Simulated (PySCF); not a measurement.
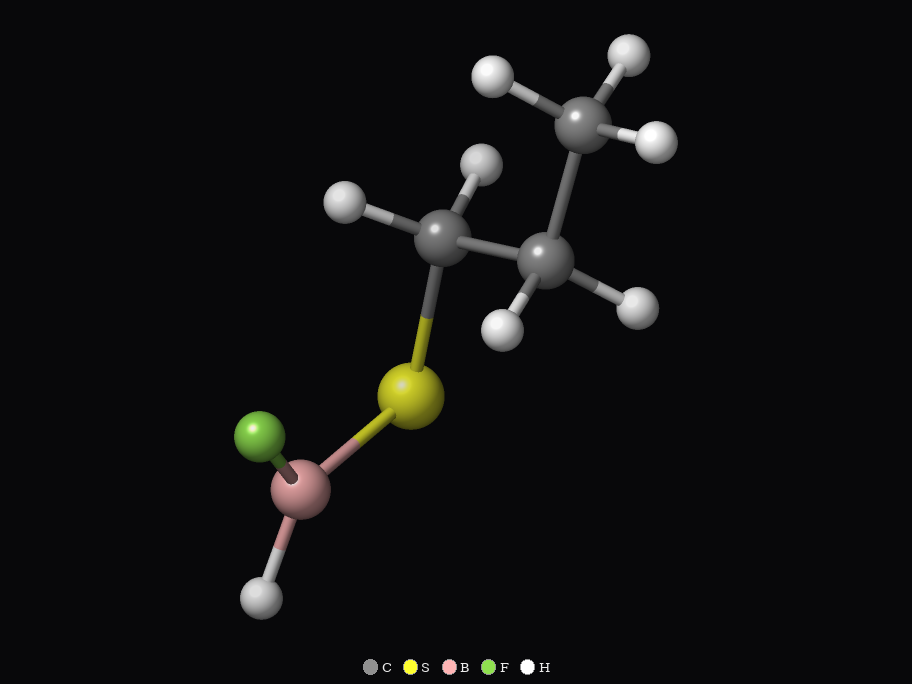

The geometry was computed by an optimisation with GFN2-xTB. No frequency run is at hand to confirm it as a minimum. Method: B3LYP/pcJ-1, gas phase (PySCF 2.14.0).

**Estimate the dipole moment.**

1.50 D.

The geometry is semi-empirical. Around B such bond lengths and angles can be off by a tenth of an ångström or more and by several degrees, and values that hang on the shape move with them.

Cost: the B3LYP/pcJ-1 indirect spin-spin coupling run behind this (14 atoms in its input) took 89 s on one thread of Arm Neoverse N1, with a peak memory of 0.92 GiB. The host was shared with other jobs.
